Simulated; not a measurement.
# Stack of 1T-SnS2 under 1T-ZrSSe, upper layer turned by 180° in a perpendicular field

What dipole does a perpendicular field induce in the stack of 1T-SnS2 under 1T-ZrSSe, upper layer turned by 180°, and does the gap follow? A positive field points along +c.

Program: an electronic-structure code. Level of theory: plane-wave DFT, PBE-D3(BJ), built-in PAW. Results are calculated unless marked as measured.

## Step 1: The starting structure

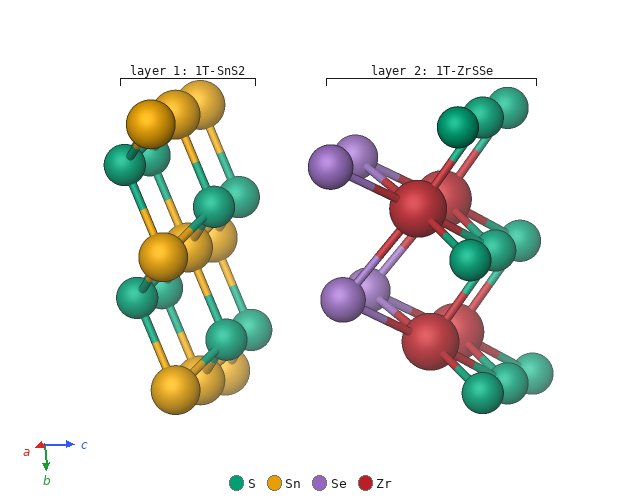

Start, viewed from the side, with the c axis across the page; sulfur teal, tin orange, selenium purple, zirconium red. 2×2×1 cells are drawn. Bonds to atoms that aren't drawn are left out. Some periodic images of atoms are drawn too.

The cell holds 6 atoms: 3 S, 1 Sn, 1 Se and 1 Zr. Its edges and angles: a = 3.720 Å, b = 3.720 Å, c = 47.367 Å, α = 90.0°, β = 90.0°, γ = 120.0°. Regions: layer 1: 1T-SnS2, 3 atoms (2 S and 1 Sn); layer 2: 1T-ZrSSe, 3 atoms (1 Se, 1 Zr and 1 S). Vacuum lies along c.

## Step 2: Relaxing the slab

The starting cell is a guess, so the in-plane lattice and the atoms are relaxed first, with the slab cut off from its images along the normal.

File input.yaml:

```yaml
crystal:
  lattice:
    - [3.72, 0.0, 0.0]
    - [-1.86, 3.2216145021, 0.0]
    - [0.0, 0.0, 47.3674246218]
  atoms:
    - { symbol: S, position: [0.6666666667, 0.3333333333, 0.4137864821] }
    - { symbol: Sn, position: [0.0, 0.0, 0.4329469796] }
    - { symbol: S, position: [0.3333333333, 0.6666666667, 0.4521074771] }
    - { symbol: Se, position: [0.6666666667, 0.3333333333, 0.5164977205] }
    - { symbol: Zr, position: [0.3333333333, 0.6666666667, 0.5539639905] }
    - { symbol: S, position: [0.0, 0.0, 0.5862135179] }
  periodic: [true, true, false]
kpoints:
  mp_grid: { grid: [12, 12, 1] }
hamiltonian:
  xc: pbe
  dispersion: d3bj
scf:
  occupations: { method: fermi_dirac, width: 0.05 }
  convergence: { dr2_threshold: 1.0e-09 }
relax:
  f_tol: 0.004
  max_steps: 90
  cell: {}
output:
  write_potential: true
  write_density: true
  volumetric_format: npy
```

Run with:

```sh
$ dft run input.yaml --threads 2 --pin off --max-ram 3072MiB --backend cpu --events-out ev --progress --plain --runs-dir out
```

Numbers of over 12 decimals in the logs are rounded to 6 here.

What it wrote:

```text
Warning: relax.cell: scf.convergence.dr2_threshold = 1e-9 eV is looser than the 1.81787709042e-10 eV advised for a relaxation that steers and ends on the stress (1e-10 eV for each atom of the cell: 6, times the square of relax.cell.stress_2d_tol = 0.05 N/m over 18.2 Å (the atoms' height at the walk's start and 5 Å past either face), 2.752e-2 GPa, over a crystal's default 0.05). What an SCF threshold leaves in a stress goes as its square root, and in the free energy as the threshold itself, and one threshold admits the most on a small cell: [figures from the program's tests cut] Set scf.convergence.dr2_threshold to 1.81787709042e-10 eV or tighter. [rest of the remark cut]
Engine: dft, x86_64-unknown-linux-gnu
Pseudopotentials: kind: paw
Pseudopotential: S, paw, valence charge 6, recommended cutoff 420 eV (normal), S.paw
Pseudopotential: Sn, paw, valence charge 14, recommended cutoff 420 eV (normal), Sn.paw
Pseudopotential: Se, paw, valence charge 16, recommended cutoff 420 eV (normal), Se.paw
Pseudopotential: Zr, paw, valence charge 12, recommended cutoff 420 eV (normal), Zr.paw
Functional definition: PBE
  parameter kappa = 0.804
  parameter beta = 0.066725
  exchange = pbe_x(kappa = kappa, mu = beta*pi^2/3)
  correlation = pbe_c(beta = beta)
Crystal: 6 atoms, lattice volume = 567.670 Å³
Basis set: ecut = 420 eV, 11115 PW (Γ), exchange–correlation on 50×50×640 points (8 copies of the dense FFT grid, shifted against one another)
Bands: 36, of which v1, the nominal top of the filled ones, is band 30 counted from 1 (29 counted from 0)
Symmetry: 6 space group operations
Space group: P3m1 (ITA 156), of the structure as read, at distance tolerance 8.3e-5 Å
k-points: 19 of 144 (time reversal used)
Non-local potential: S, projectors of the file, l = 0: 2, l = 1: 2, l = 2: 2
Non-local potential: Sn, projectors of the file, l = 0: 2, l = 1: 2, l = 2: 2, l = 3: 2
Non-local potential: Se, projectors of the file, l = 0: 2, l = 1: 2, l = 2: 3, l = 3: 1
Non-local potential: Zr, projectors of the file, l = 0: 3, l = 1: 2, l = 2: 2, l = 3: 2
PAW form: soft (Blöchl's): semilocal exchange-correlation on the pseudo side does not see the compensation charge
PAW one-centre angular grid: S, 110 points (default); XC on 64 Gauss nodes
PAW one-centre angular grid: Sn, 590 points (default); XC on 64 Gauss nodes
PAW one-centre angular grid: Se, 590 points (default); XC on 64 Gauss nodes
PAW one-centre angular grid: Zr, 590 points (default); XC on 64 Gauss nodes
Initial density: superposition of atomic densities (neutral atoms: chi_scale 0, normalization atom), corrected by the library's trained network
Initial wavefunctions: pseudopotential atomic-orbital guess
Functional: x = pbe(κ = 0.804, μ = 0.219515), c = pbe(β = 0.066725)
SCF iter   1: F=—  HF=-18387.053707 eV  |F-HF|=—  |Δ(HF+E_count)|=         —  Δρ=1.81e-3  dr2=7.82e-2  ethr=1.77e-3  ⟨swp⟩=19.1  Hψ=5188  notcnv=0
preconditioner: auto → LDOS  [insulator: Δε(μ)=0.336 eV  Ē_g=8.368 eV  σ=0.050 eV  W_gap=0.93  n_scr=28 (ndim 8)  ℏωp=8.8 eV  f_vac=0.749  D(μ)=0.06/eV (n_scr^D=2)  ε∞_Penn≈2.1  β→1.0]
SCF iter   2: F=—  HF=-18387.115525 eV  |F-HF|=—  |Δ(HF+E_count)|=   6.18e-2  Δρ=3.80e-3  dr2=1.79e0  ethr=1.30e-4  ⟨swp⟩=4.3  Hψ=1768  notcnv=0  defer=17
SCF iter   3: F=—  HF=-18387.040637 eV  |F-HF|=—  |Δ(HF+E_count)|=   7.49e-2  Δρ=7.86e-4  dr2=2.51e-2  ethr=1.30e-4  ⟨swp⟩=3.9  Hψ=1303  notcnv=0  defer=14
SCF iter   4: F=—  HF=-18387.039181 eV  |F-HF|=—  |Δ(HF+E_count)|=   1.46e-3  Δρ=2.75e-4  dr2=1.20e-2  ethr=4.18e-5  ⟨swp⟩=2.5  Hψ=1098  notcnv=0  defer=14
SCF iter   5: F=—  HF=-18387.038186 eV  |F-HF|=—  |Δ(HF+E_count)|=   9.95e-4  Δρ=2.51e-4  dr2=7.28e-3  ethr=1.99e-5  ⟨swp⟩=2.6  Hψ=869  notcnv=0  defer=14
SCF iter   6: F=—  HF=-18387.037391 eV  |F-HF|=—  |Δ(HF+E_count)|=   7.94e-4  Δρ=1.17e-4  dr2=2.39e-3  ethr=1.21e-5  ⟨swp⟩=2.3  Hψ=791  notcnv=0  defer=14
SCF iter   7: F=—  HF=-18387.037027 eV  |F-HF|=—  |Δ(HF+E_count)|=   3.64e-4  Δρ=4.56e-5  dr2=7.93e-5  ethr=3.99e-6  ⟨swp⟩=2.8  Hψ=987  notcnv=0  defer=14
SCF iter   8: F=—  HF=-18387.037007 eV  |F-HF|=—  |Δ(HF+E_count)|=   1.95e-5  Δρ=3.87e-5  dr2=2.08e-4  ethr=1.32e-7  ⟨swp⟩=3.4  Hψ=1392  notcnv=0  defer=15
SCF iter   9: F=—  HF=-18387.036983 eV  |F-HF|=—  |Δ(HF+E_count)|=   2.39e-5  Δρ=2.04e-5  dr2=2.89e-5  ethr=1.32e-7  ⟨swp⟩=2.6  Hψ=946  notcnv=0  defer=16
SCF iter  10: F=—  HF=-18387.036981 eV  |F-HF|=—  |Δ(HF+E_count)|=   2.59e-6  Δρ=5.18e-6  dr2=3.66e-7  ethr=4.81e-8  ⟨swp⟩=2.8  Hψ=1095  notcnv=0  defer=17
SCF iter  11: F=—  HF=-18387.037041 eV  |F-HF|=—  |Δ(HF+E_count)|=   6.07e-5  Δρ=1.43e-6  dr2=4.86e-8  ethr=6.09e-10  ⟨swp⟩=3.6  Hψ=1401  notcnv=0  defer=17
SCF iter  12: F=—  HF=-18387.037041 eV  |F-HF|=—  |Δ(HF+E_count)|=  8.33e-10  Δρ=5.23e-7  dr2=3.11e-9  ethr=8.11e-11  ⟨swp⟩=3.1  Hψ=1202  notcnv=0  defer=17
SCF iter  13: F=-18387.037041 eV  HF=-18387.037041 eV  |F-HF|=4.27e-9  |Δ(HF+E_count)|=   8.15e-9  Δρ=1.93e-7  dr2=7.42e-10  ethr=1.67e-12  ⟨swp⟩=12.9  Hψ=5762  notcnv=0
SCF 1 converged in 13 iterations: F = -18387.037041 eV  dr2 = 7.42e-10
  greatest PAW one-centre occupation: 1.000 electrons in one spin orbital (limit 2), on the Se atom at site 3 (counted from 0), in its partial waves of l = 2
relax step   1: F+E_penalty+E_count = -18387.03704141 eV  Δ(F+E_penalty+E_count) = +0.000e0 eV  max|allowed force component| = 5.825e0 eV/Å  Δτ_max = 0.0000 Å  P = +19.695 N/m  Ω = 567.670 Å³  fix = [c, alpha, beta]  reactions: c +0.000 N/m  (13 SCF iters, accepted)
Crystal: 6 atoms, lattice volume = 575.663 Å³
Basis set: ecut = 420 eV, 11343 PW (Γ), exchange–correlation on 50×50×640 points (8 copies of the dense FFT grid, shifted against one another)
Initial density: handed on by an earlier stage of this run
Initial wavefunctions: those handed on with the density
iter 1 solved again at ethr=3.09e-4 eV; its pass at ethr=3.10e-3 eV (dr2=1.86e-1 eV) is discarded
SCF iter   1: F=—  HF=-18389.232360 eV  |F-HF|=—  |Δ(HF+E_count)|=         —  Δρ=4.37e-3  dr2=1.81e-1  ethr=3.09e-4  ⟨swp⟩=2.4  Hψ=5221  notcnv=0  defer=1
preconditioner: auto → Resta (q_TF=auto, 1.872 Å⁻¹)  ε∞=2.2  [insulator: Δε(μ)=0.512 eV  Ē_g=8.049 eV  σ=0.050 eV  W_gap=0.99  n_scr=28 (ndim 8)  ℏωp=8.8 eV  f_vac=0.749  D(μ)=0.01/eV (n_scr^D=0)  ε∞_Penn≈2.2  vacuum switching on, ρ_ref=4.7e-3 e/Å³]
SCF iter   2: F=—  HF=-18389.193859 eV  |F-HF|=—  |Δ(HF+E_count)|=   3.85e-2  Δρ=2.05e-3  dr2=2.15e-2  ethr=3.02e-4  ⟨swp⟩=3.9  Hψ=1371  notcnv=0  defer=4
[...]
SCF iter   8: F=—  HF=-18390.229666 eV  |F-HF|=—  |Δ(HF+E_count)|=   6.26e-5  Δρ=8.73e-6  dr2=3.14e-6  ethr=3.24e-9  ⟨swp⟩=4.0  Hψ=1520  notcnv=0  defer=11
SCF iter   9: F=—  HF=-18390.229666 eV  |F-HF|=—  |Δ(HF+E_count)|=   3.38e-7  Δρ=1.86e-6  dr2=3.40e-8  ethr=3.24e-9  ⟨swp⟩=2.5  Hψ=869  notcnv=0  defer=11
SCF iter  10: F=—  HF=-18390.229666 eV  |F-HF|=—  |Δ(HF+E_count)|=   1.52e-8  Δρ=8.53e-7  dr2=4.83e-9  ethr=5.66e-11  ⟨swp⟩=3.2  Hψ=1483  notcnv=0  defer=11
SCF iter  11: F=-18390.229666 eV  HF=-18390.229666 eV  |F-HF|=2.62e-10  |Δ(HF+E_count)|=   3.39e-9  Δρ=1.98e-7  dr2=3.87e-10  ethr=1.67e-12  ⟨swp⟩=13.2  Hψ=5750  notcnv=0
SCF 3 converged in 11 iterations: F = -18390.229666 eV  dr2 = 3.87e-10
relax step   3: F+E_penalty+E_count = -18390.22966558 eV  Δ(F+E_penalty+E_count) = -1.038e0 eV  max|allowed force component| = 1.656e0 eV/Å  Δτ_max = 0.1947 Å  P = +0.686 N/m  Ω = 572.759 Å³  energy of the carried Pulay correction = -4.091e-4 eV  fix = [c, alpha, beta]  reactions: c +0.000 N/m  (11 SCF iters, accepted)
[...]
relax step   4: F+E_penalty+E_count = -18390.51928578 eV  Δ(F+E_penalty+E_count) = -2.896e-1 eV  max|allowed force component| = 1.257e-1 eV/Å  Δτ_max = 0.1944 Å  P = -0.168 N/m  Ω = 560.638 Å³  energy of the carried Pulay correction = +5.715e-4 eV  fix = [c, alpha, beta]  reactions: c -0.000 N/m  (12 SCF iters, accepted)
[...]
relax step   5: F+E_penalty+E_count = -18390.54003910 eV  Δ(F+E_penalty+E_count) = -2.075e-2 eV  max|allowed force component| = 1.089e-1 eV/Å  Δτ_max = 0.1912 Å  P = -0.388 N/m  Ω = 559.375 Å³  energy of the carried Pulay correction = +6.750e-4 eV  fix = [c, alpha, beta]  reactions: c -0.000 N/m  (14 SCF iters, accepted)
[...]
relax step   6: F+E_penalty+E_count = -18390.54293349 eV  Δ(F+E_penalty+E_count) = -2.894e-3 eV  max|allowed force component| = 5.279e-2 eV/Å  Δτ_max = 0.0344 Å  P = -0.176 N/m  Ω = 555.984 Å³  energy of the carried Pulay correction = +9.537e-4 eV  fix = [c, alpha, beta]  reactions: c -0.000 N/m  (10 SCF iters, accepted)
[...]
relax step   7: F+E_penalty+E_count = -18390.54334856 eV  Δ(F+E_penalty+E_count) = -4.151e-4 eV  max|allowed force component| = 1.623e-2 eV/Å  Δτ_max = 0.0150 Å  P = -0.080 N/m  Ω = 556.254 Å³  energy of the carried Pulay correction = +9.314e-4 eV  fix = [c, alpha, beta]  reactions: c -0.000 N/m  (10 SCF iters, accepted)
[...]
relax step   8: F+E_penalty+E_count = -18390.54339849 eV  Δ(F+E_penalty+E_count) = -4.993e-5 eV  max|allowed force component| = 7.734e-4 eV/Å  Δτ_max = 0.0027 Å  P = -0.010 N/m  Ω = 556.050 Å³  energy of the carried Pulay correction = +9.483e-4 eV  fix = [c, alpha, beta]  reactions: c -0.000 N/m  (8 SCF iters, accepted)
Initial wavefunctions: pseudopotential atomic-orbital guess (no wavefunctions were taken with the density)
iter 1 solved again at ethr=9.98e-8 eV; its pass at ethr=3.10e-3 eV (dr2=5.99e-5 eV) is discarded
SCF iter   1: F=—  HF=-18390.542839 eV  |F-HF|=—  |Δ(HF+E_count)|=         —  Δρ=9.61e-6  dr2=6.71e-8  ethr=9.98e-8  ⟨swp⟩=6.3  Hψ=7825  notcnv=0
preconditioner: auto → Resta (q_TF=auto, 1.882 Å⁻¹)  ε∞=2.2  [insulator: Δε(μ)=0.501 eV  Ē_g=8.073 eV  σ=0.050 eV  W_gap=0.99  n_scr=28 (ndim 8)  ℏωp=8.9 eV  f_vac=0.735  D(μ)=0.01/eV (n_scr^D=0)  ε∞_Penn≈2.2  vacuum switching on, ρ_ref=4.7e-3 e/Å³]
SCF iter   2: F=—  HF=-18390.542908 eV  |F-HF|=—  |Δ(HF+E_count)|=   6.91e-5  Δρ=4.79e-6  dr2=1.97e-8  ethr=1.12e-10  ⟨swp⟩=4.8  Hψ=2137  notcnv=0
SCF iter   3: F=—  HF=-18390.542908 eV  |F-HF|=—  |Δ(HF+E_count)|=   5.71e-8  Δρ=1.35e-6  dr2=2.89e-8  ethr=3.29e-11  ⟨swp⟩=2.7  Hψ=1349  notcnv=0
SCF iter   4: F=—  HF=-18390.542908 eV  |F-HF|=—  |Δ(HF+E_count)|=  2.18e-11  Δρ=7.05e-7  dr2=9.59e-9  ethr=3.29e-11  ⟨swp⟩=2.6  Hψ=1044  notcnv=0
SCF iter   5: F=-18390.542908 eV  HF=-18390.542908 eV  |F-HF|=6.33e-10  |Δ(HF+E_count)|=  6.55e-11  Δρ=2.74e-7  dr2=6.61e-10  ethr=1.67e-12  ⟨swp⟩=14.2  Hψ=6011  notcnv=0
SCF 9 converged in 5 iterations: F = -18390.542908 eV  dr2 = 6.61e-10
relax step   9: F+E_penalty+E_count = -18390.54290837 eV  Δ(F+E_penalty+E_count) = +4.901e-4 eV  max|allowed force component| = 8.947e-4 eV/Å  Δτ_max = 0.0000 Å  P = -0.040 N/m  Ω = 556.050 Å³  fix = [c, alpha, beta]  reactions: c -0.000 N/m  stress off target by 4.02e-2 N/m on what of the cell is left free  SCF on the basis re-selected at this cell (its energy is not comparable with the rows above)  (5 SCF iters)
basis re-selected at this cell: Δ(F+E_penalty+E_count) = +4.901e-4 eV, ΔP = -0.030 N/m vs the last step (what re-selecting the basis moved, of the pressure what is left beyond the Pulay correction that the steps carried, after the strain that the cell walked since its last selection, with what the two solves' SCF thresholds leave and, on support functions, any second-order correction that the steps lacked; it is no m [...]
SCF converged after 5 iterations
Free energy (F): -18390.542908 eV
Harris-Foulkes:  -18390.542908 eV  (|F-HF|=6.33e-10)
Internal energy: -18390.542730 eV  (E = F + TS)
E sigma→0 (E₀):  -18390.542819 eV
Entropy (-TS):   -0.000178 eV (-0.030 meV/atom)
Fermi energy:    -5.596074 eV
--- Per-component energies (eV) ---
  E_band       = -1463.266844
  E_kinetic    = 959.121408
  E_local      = -237414.675692  (includes V_loc(G=0)·N_el)
  E_nonlocal   = -462.715073
  E_hartree    = 118170.590587
  E_xc         = -938.728749
  E_vxc        = -646.515699  (∫ρ·V_xc dr)
  E_paw        = -10807.763593  (= ΣΔE_a)
  E_vpaw       = -239.664901  (= ΣTr[D̂ρ^β])
  E_aug_tail   = -0.000557  (compensation charges beyond the density's cutoff)
  E_ewald      = 112105.400904
  E_disp       = -1.771966  (pairwise vdW)
  E_smearing   = -0.000178  (= −TS)
  E_closure    = -0.000000  (closes the sum)
  Σ components = -18390.542908   (vs F -18390.542908, Δ=0.00e0)
--- Forces (eV/Å), atoms counted from 1 ---
  atom   1  S      0.00000000    -0.00000000    -0.00058749
  atom   2  Sn     0.00000000     0.00000000     0.00029263
  atom   3  S      0.00000000     0.00000000     0.00089520
  atom   4  Se     0.00000000    -0.00000000     0.00059524
  atom   5  Zr     0.00000000     0.00000000    -0.00051038
  atom   6  S      0.00000000     0.00000000    -0.00068221
  max |Σ_I F_I| component: 2.98e-6 eV/Å
--- 2D stress c σ (N/m, compression-positive) ---
       -0.040215       0.000000      -0.000000
        0.000000      -0.040215      -0.000000
       -0.000000      -0.000000      -0.000000
  P = ½ c Tr σ = -0.0402 N/m
--- Band table (eV; the first three rows and the last of 19) ---
  k-point 0: bands = [... 26 lower, -6.8637, -6.6869, -5.8266, -5.8266, -4.5736, -4.5736, -4.2972, -3.7687, ... 2 higher]
  k-point 1: bands = [... 26 lower, -6.7939, -6.5491, -6.3683, -6.0674, -4.5041, -4.2947, -4.0500, -3.6147, ... 2 higher]
  k-point 2: bands = [... 26 lower, -7.2387, -6.7812, -6.4506, -6.4199, -4.6135, -3.8529, -3.8100, -3.3641, ... 2 higher]
  k-point 18: bands = [... 26 lower, -8.0751, -8.0206, -7.2348, -7.1972, -4.1397, -3.7622, -3.3529, -3.0697, ... 2 higher]
  the weakly bound empty levels are not read free of the cell's end (no_gap_told)
--- Relaxed structure (8 steps of the walk, 8 accepted, 1 SCFs on fresh bases) ---
  F+E_penalty+E_count = -18390.54290837 eV   max|allowed force component| = 8.947e-4 eV/Å   (the final SCF, on the basis selected at the relaxed cell)
  cell:  # Å, volume = 556.0499 Å³
    - [3.681728, 0, 0]
    - [-1.840864, 3.188470, 0]
    - [0, 0, 47.3674246218]
  atoms:
    - { symbol: S, position: [0.666667, 0.333333, 0.397923] }
    - { symbol: Sn, position: [-3.613168278707483e-18, 0, 0.429113] }
    - { symbol: S, position: [0.333333, 0.666667, 0.460280] }
    - { symbol: Se, position: [0.666667, 0.333333, 0.522874] }
    - { symbol: Zr, position: [0.333333, 0.666667, 0.557778] }
    - { symbol: S, position: [1.2577814713106172e-18, 0, 0.587548] }
```

It took 8.6 min on 2 threads of Intel Xeon at 2.50GHz (Skylake/Cascade Lake), shared host; peak memory 0.93 GiB.

Relaxation path:

| step | energy less that of the first step (eV) | largest force component (eV/Å) | volume (Å³) |
| --- | --- | --- | --- |
| 1 | 0.0000 | 5.8250 | 567.67 |
| 2 | -2.1543 | 3.5851 | 575.66 |
| 3 | -3.1926 | 1.6564 | 572.76 |
| 4 | -3.4822 | 0.1257 | 560.64 |
| 5 | -3.5030 | 0.1089 | 559.37 |
| 6 | -3.5059 | 0.0528 | 555.98 |
| 7 | -3.5063 | 0.0162 | 556.25 |
| 8 | -3.5064 | 0.0008 | 556.05 |
| 9* | -3.5059 | 0.0009 | 556.05 |

Relaxation steps marked * repeat the geometry before them on a plane-wave basis chosen anew for their cell, so energy and pressure can jump there.

The run keeps the 6 symmetry operations that it works with, so distortions that break them were not tested.

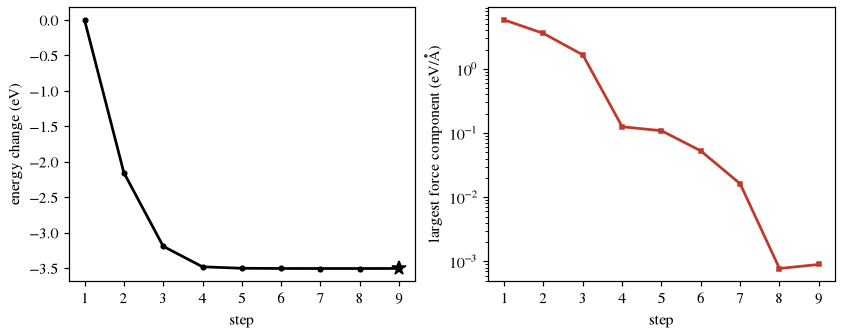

Energy and largest force along the relaxation. Stars mark steps on a basis chosen anew.

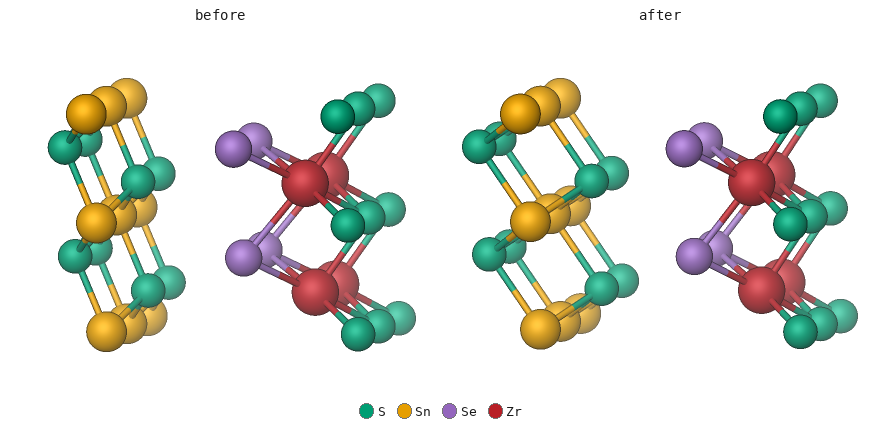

The structure before and after the relaxation, drawn at the same scale. Bonds to atoms that aren't drawn are left out.

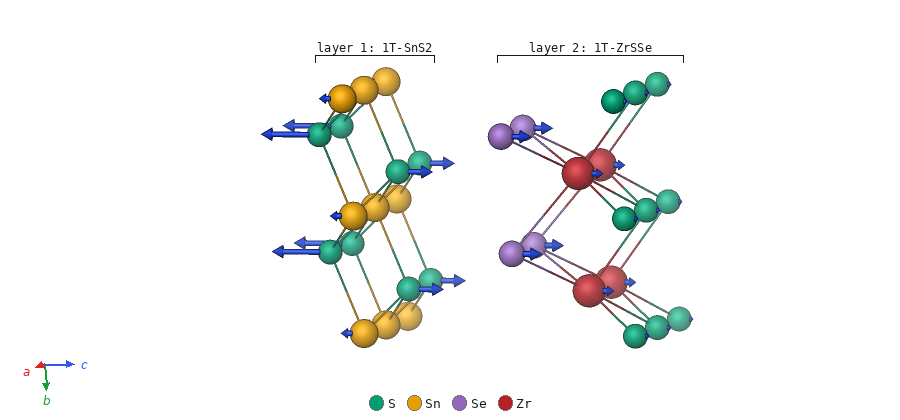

Displacements in the relaxation, exaggerated, measured against the changing cell; the longest in the cell stands for 0.75 Å. Bonds to atoms that aren't drawn are left out. 2×2×1 cells are drawn. Some periodic images of atoms are drawn too.

| cell as run | before | after | change |
| --- | --- | --- | --- |
| a (Å) | 3.720 | 3.682 | -1.0 % |
| b (Å) | 3.720 | 3.682 | -1.0 % |

The atoms that moved most (Å, along periodic axes as changes of fractional coordinates times the final cell, across vacuum about the mean position):

| atom | dx | dy | dz | length |
| --- | --- | --- | --- | --- |
| S1 | 0.000 | 0.000 | -0.751 | 0.751 |
| S3 | 0.000 | 0.000 | 0.387 | 0.387 |
| Se4 | 0.000 | 0.000 | 0.302 | 0.302 |
| Sn2 | 0.000 | 0.000 | -0.182 | 0.182 |
| Zr5 | 0.000 | 0.000 | 0.181 | 0.181 |
| S6 | 0.000 | 0.000 | 0.063 | 0.063 |

Final coordinates:

```cif
data_structure
_symmetry_space_group_name_H-M 'P 1'
_symmetry_Int_Tables_number 1
_cell_length_a 3.6817
_cell_length_b 3.6817
_cell_length_c 47.3674
_cell_angle_alpha 90.000
_cell_angle_beta 90.000
_cell_angle_gamma 120.000
_cell_volume 556.05
loop_
_atom_site_label
_atom_site_type_symbol
_atom_site_fract_x
_atom_site_fract_y
_atom_site_fract_z
_atom_site_occupancy
S1 S 0.66667 0.33333 0.39792 1
Sn2 Sn 0.00000 0.00000 0.42911 1
S3 S 0.33333 0.66667 0.46028 1
Se4 Se 0.66667 0.33333 0.52287 1
Zr5 Zr 0.33333 0.66667 0.55778 1
S6 S 0.00000 0.00000 0.58755 1
```

This step gave:

- energy at zero smearing: -18390.5428 eV

The lattice constant a goes from 3.720 to 3.682 Å.

[end of part 1 of 2]

[Logs are printed without paths, hosts, clocks, repeated set-up lines and the standing remarks that a program may print on its own settings, such as how far it seeks lower states.]

[Hosts, paths, dates, database ids (printed as entryN), source tags and the programs' standing remarks are cut or masked in the printed files.]

[Maps of the electrostatic potential energy from the program leave out the sawtooth potential of an applied field or a dipole correction, so their vacuum need not be flat; planar profiles and work functions include it.]
